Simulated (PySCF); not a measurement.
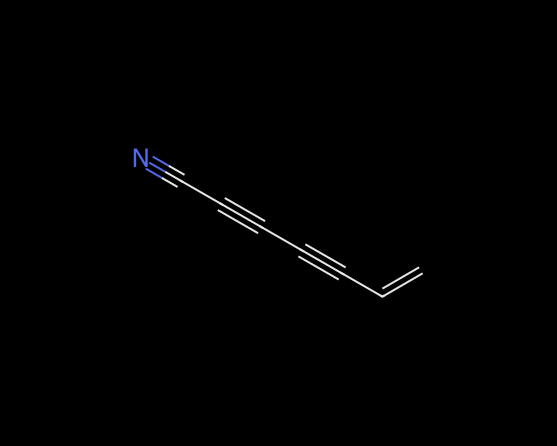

The picture comes from a calculation with PySCF.

> Transcribe the drawing into SMILES.

C=CC#CC#CC#N

> What is the molecular formula?

C7H3N.

Timing: the PBE0-D3(BJ)/def2-SVP geometry optimisation behind this (11 atoms in its input) took 17 s (wall time) on one thread (processor not recorded).
